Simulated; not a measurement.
A series of calculations on C₂H₃BN

## 1. Relaxation

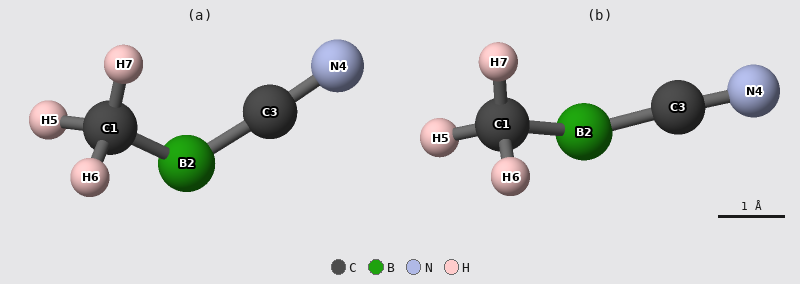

The structure of C2H3BN (multiplicity 2) (coarse preliminary run) before (left) and after (right) a relaxation, at one scale.

Style: ball-and-stick. Shown at a tilt.

Method: UKS PBE-D4/def2-SVP.

Input
```yaml
crystal:
  periodic: [false, false, false]
  atoms:
    - {symbol: C, position_ang: [-0.539300, 0.656900, -0.334200]}
    - {symbol: B, position_ang: [-0.418600, -0.830400, 0.043200]}
    - {symbol: C, position_ang: [0.887400, -1.350800, 0.577300]}
    - {symbol: N, position_ang: [2.000600, -1.736900, 0.999900]}
    - {symbol: H, position_ang: [-0.851600, 0.771300, -1.438000]}
    - {symbol: H, position_ang: [-1.399700, 1.162600, 0.263900]}
    - {symbol: H, position_ang: [0.382400, 1.259400, -0.157900]}
basis:
  gaussian: {orbitals: def2-SVP}
magnetization: {spin_polarized: true, initial_magnetization: 1}
hamiltonian: {xc: pbe, dispersion: d4}
relax: {f_tol: 0.03, max_steps: 250}
```

> What changed between the two?

The optimiser took 12 steps. B2 moves most after the best rigid fit: 0.49 Å. Largest moves by element: B 0.49 Å, N 0.46 Å, H 0.39 Å, C 0.14 Å. Near-neighbour distances that change, for instance: C3–N4 1.252 → 1.187 Å, C1–H5 1.153 → 1.108 Å, C1–H6 1.164 → 1.118 Å, B2–C3 1.504 → 1.488 Å. Bond angles that change, for instance: C1–B2–C3 119.3° → 140.1°, B2–C1–H6 110.6° → 104.8°, B2–C1–H5 110.6° → 115.2°. Among other motions, groups turn about C1–B2 by about 40°. The run took roughly 18 core-seconds on a shared host.

## 2. Relaxation

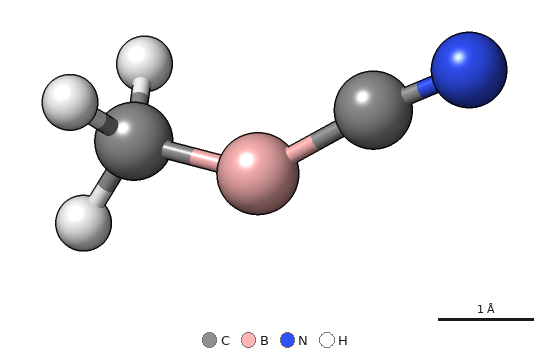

C2H3BN (multiplicity 2), before the relaxation. A ball-and-stick model, seen from a free direction.

Theory: UKS PBE0-D4/def2-TZVP.

The input:
```yaml
crystal:
  periodic: [false, false, false]
  atoms:
    - {symbol: C, position_ang: [-0.552026, 0.732970, -0.437343]}
    - {symbol: B, position_ang: [0.005393, -0.675774, -0.198667]}
    - {symbol: C, position_ang: [1.008339, -1.379393, 0.646672]}
    - {symbol: N, position_ang: [1.777224, -2.042145, 1.261788]}
    - {symbol: H, position_ang: [-1.137672, 0.857549, -1.369170]}
    - {symbol: H, position_ang: [-1.258391, 0.907715, 0.411947]}
    - {symbol: H, position_ang: [0.218333, 1.531177, -0.361028]}
basis:
  gaussian: {orbitals: def2-TZVP}
magnetization: {spin_polarized: true, initial_magnetization: 1}
hamiltonian: {xc: pbe0, dispersion: d4}
relax: {f_tol: 0.005, max_steps: 200}
```

**What does the optimiser find from here?**

Over 7 accepted moves (8 points after the start) the energy falls by 0.052 eV. Largest force component: 1.7 eV/Å at the start, 0.0034 eV/Å at the end. The line search rejected the trial step at point 5 of the run, counted from 0. N4 moves most after the best rigid fit: 0.078 Å. Largest moves by element: N 0.078 Å, B 0.063 Å, H 0.051 Å, C 0.030 Å. Near-neighbour distances that change, for instance: C3–N4 1.187 → 1.161 Å, C1–H5 1.108 → 1.090 Å, C1–H6 1.118 → 1.101 Å, C1–H7 1.112 → 1.096 Å. Bond angles that change, for instance: C1–B2–C3 140.1° → 136.4°. The run took of the order of 30 core-seconds on a shared host.

History of the run:

```
step  E − E(0), eV  largest force component, eV/Å      note
   0        0.0000                         1.6710          
   1       -0.0494                         0.1256          
   2       -0.0514                         0.0554          
   3       -0.0519                         0.0343          
   4       -0.0522                         0.0140          
   5       -0.0522                         0.0470  rejected
   6       -0.0524                         0.0058          
   7       -0.0524                         0.0091          
   8       -0.0524                         0.0034
```

Final geometry:

```xyz
7

C    -0.5518    0.7171   -0.4300
B     0.0081   -0.6927   -0.2589
C     0.9928   -1.3583    0.6325
N     1.7394   -1.9749    1.2738
H    -1.1346    0.8740   -1.3378
H    -1.2214    0.8846    0.4278
H     0.2287    1.4824   -0.3531
```

The end point in the same view:

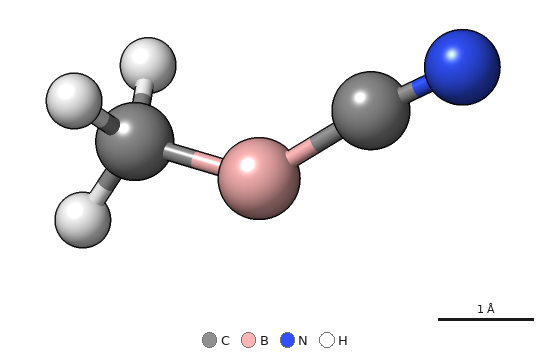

## 3. A change

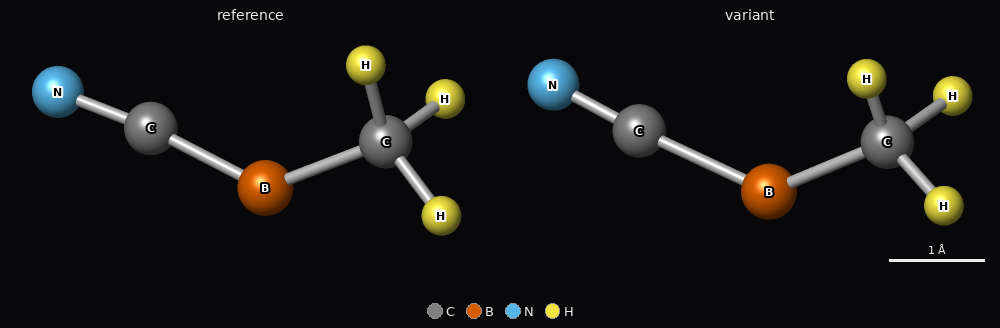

Left: C2H3BN (multiplicity 2). Right: the same structure after one change, at the same scale. The picture is a ball-and-stick view, seen at a tilt.

These are results of UKS wB97M-V/def2-TZVPP, not measurements.

Question: What distinguishes the right structure from the left one?

Answer: All atoms are moved at random (σ = 0.09 Å) from the PBE0-D4/def2-TZVP minimum.

Question: What does the change do?

Answer: It costs 174.4 kJ/mol. The largest forces, 12 eV/Å, act on C and H. The forces point partly back along the displacements (cosine −0.52). At other levels of theory the same distortion costs 192.8 kJ/mol (UKS PBE-D4/def2-TZVPP), 183.6 kJ/mol (UKS r2SCAN-D4/def2-TZVPP), 180.2 kJ/mol (UKS PBE0-D4/def2-TZVPP), 180.9 kJ/mol (UHF-CCSD(T), frozen core/def2-TZVPP). Near-neighbour distances before and after: C–H 1.096 → 0.889 to 1.194 Å, B–C 1.486 → 1.639 Å, C–N 1.161 → 1.090 Å, B–C 1.526 → 1.568 Å. Bond angles that change, for instance: B–C–H 115.0° → 120.3°, H–C–H 109.8° → 107.2°.

## 4. Distortion

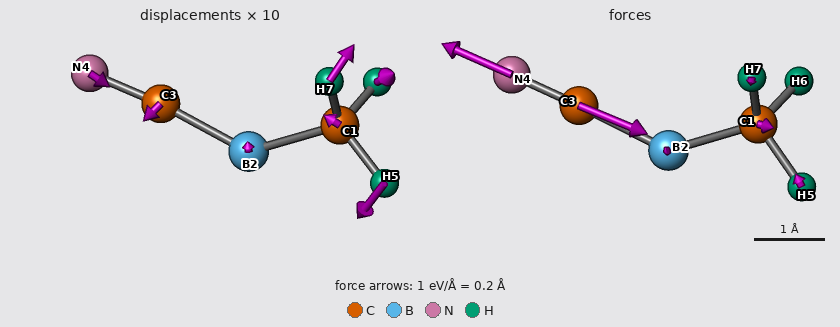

Left: C₂H₃BN (multiplicity 2), with purple arrows for the displacements applied to it. Right: the displaced structure with the computed forces. The picture is a ball-and-stick view, seen at a tilt.

All numbers below come from UKS wB97M-V/def2-TZVPP.

How do the forces relate to the distortion?

Answer. All atoms are moved at random (σ = 0.04 Å) from the PBE0-D4/def2-TZVP minimum. The energy rises by 0.190 eV. The largest force is 5.8 eV/Å, on N4. The forces point partly back along the displacements (cosine −0.36). At other levels of theory the same distortion costs 0.263 eV (UKS PBE-D4/def2-TZVPP), 0.224 eV (UKS r2SCAN-D4/def2-TZVPP), 0.198 eV (UKS PBE0-D4/def2-TZVPP), 0.261 eV (UHF-CCSD(T), frozen core/def2-TZVPP). Some distances before and after: C3–N4 1.161 → 1.115 Å, C1–H5 1.090 → 1.123 Å, C1–B2 1.526 → 1.506 Å, C1–H7 1.096 → 1.109 Å. Among the angles between lasting bonds that change: H6–C1–H7 105.8° → 101.3°, B2–C1–H5 115.0° → 111.0°.
